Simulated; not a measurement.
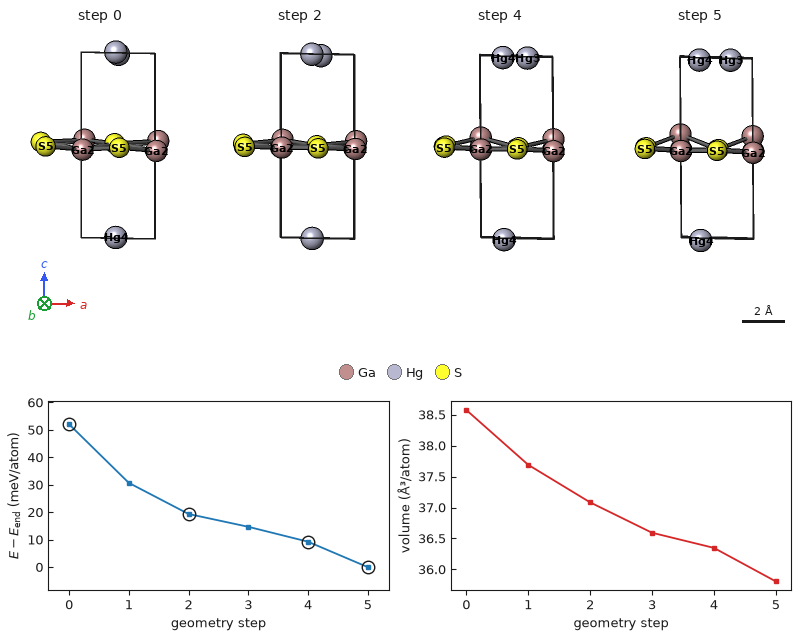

Frames of a relaxation of crystalline GaHgS (a generated structure, set up in P1) (coarse preliminary run), marked on the history of the run. A ball-and-stick model of the cell of the calculation, seen along the b axis.

Level of theory: DFT PBE, scalar-relativistic, plane waves, PAW.

The input:
```yaml
crystal:
  lattice:
    - [-0.0012206467, -3.5442113326, 0.0322717315]
    - [-7.3294692077, -0.0024412935, -0.0590943488]
    - [-0.0726461401, 0.0793448705, -8.9112062235]
  atoms:
    - { symbol: Ga, position: [1.04310236, 0.4890052177, 0.5283846865] }
    - { symbol: Ga, position: [1.0177371146, 1.0056175663, 0.4746750604] }
    - { symbol: Hg, position: [0.5026989193, 0.7549748507, 0.9923557611] }
    - { symbol: Hg, position: [0.4687278165, 0.2532718877, 1.0041064046] }
    - { symbol: S, position: [0.5158508062, 0.756134035, 0.4883894541] }
    - { symbol: S, position: [0.4518829834, 0.2409964427, 0.5120886333] }
basis:
  ecutwfc: 420
kpoints:
  mp_grid: { grid: [6, 4, 4] }
hamiltonian:
  xc: pbe
scf:
  occupations: { method: gaussian, width: 0.2 }
  lower_state_search: "off"
output:
  forces: true
  stress: true
  eigenvalues: true
relax:
  adjacent_minimum: "off"
  f_tol: 0.025
  max_steps: 60
  cell: { stress_tol: 0.25 }
```

Command:
```bash
dft run input.yaml --threads 1 --pin off --max-ram 2048MiB --backend cpu --events-out ev --progress --plain --runs-dir out
```

Describe the path.

Answer. The run was cut off at its time limit before the relaxation converged, so the last structure is only a point on the way. The largest move relative to the cell is that of Hg4, 0.71 Å roughly along −a. Largest moves by element: Hg 0.71 Å, Ga 0.39 Å, S 0.31 Å. The drawn cell changes as follows: a 3.544 → 3.469 Å (−2.1 %), b 7.330 → 7.145 Å (−2.5 %), c 8.912 → 8.676 Å (−2.6 %), α 89.1° → 88.1°, β 91.0° → 91.9°, γ 90.0° → 89.8°; the volume changes by −7.2 %. Some distances before and after: Ga1–S6 2.332 → 2.745 Å, Ga2–S6 2.674 → 2.353 Å, Ga1–S6 (another image) 2.778 → 2.606 Å, Ga2–S5 2.555 → 2.396 Å. Bond angles that change, for instance: S5–Ga1–S6 167.8° → 151.0°, S5–Ga1–S6 166.4° → 150.6°, Ga1–S6–Ga2 82.2° → 95.3°. The space group stays P1 (No. 1). After 5 geometry steps the energy has fallen by 52.1 meV per atom. Largest force component: 0.93 eV/Å at the start, 0.22 eV/Å at the end. Pressure: −0.59 GPa at the start and −0.22 GPa at the end. From step 0 to 2: Hg atoms move most (0.17 Å), volume −3.9 %, energy −32.7 meV per atom. From step 2 to 4: Hg4 moves most (0.38 Å), volume −2.0 %, energy −10.1 meV per atom. From step 4 to 5: Ga1 moves most (0.19 Å), volume −1.5 %, energy −9.3 meV per atom.

| step | E − E(0), meV/atom | largest force component, eV/Å | pressure, GPa | volume, Å³/atom |
| --- | --- | --- | --- | --- |
| 0 | 0.00 | 0.9276 | -0.59 | 38.576 |
| 1 | -21.37 | 0.4807 | -0.15 | 37.690 |
| 2 | -32.71 | 0.2039 | -0.05 | 37.084 |
| 3 | -37.38 | 0.1182 | 0.09 | 36.593 |
| 4 | -42.81 | 0.2055 | -0.05 | 36.348 |
| 5 | -52.07 | 0.2236 | -0.22 | 35.807 |

The PBE cell relaxation behind this (6 atoms in its input) was stopped at its time limit after 6.3 min of wall time on one thread of Arm Neoverse V1, with a peak memory of 0.67 GiB. The host was shared, so the time is rough. The program was a development build.
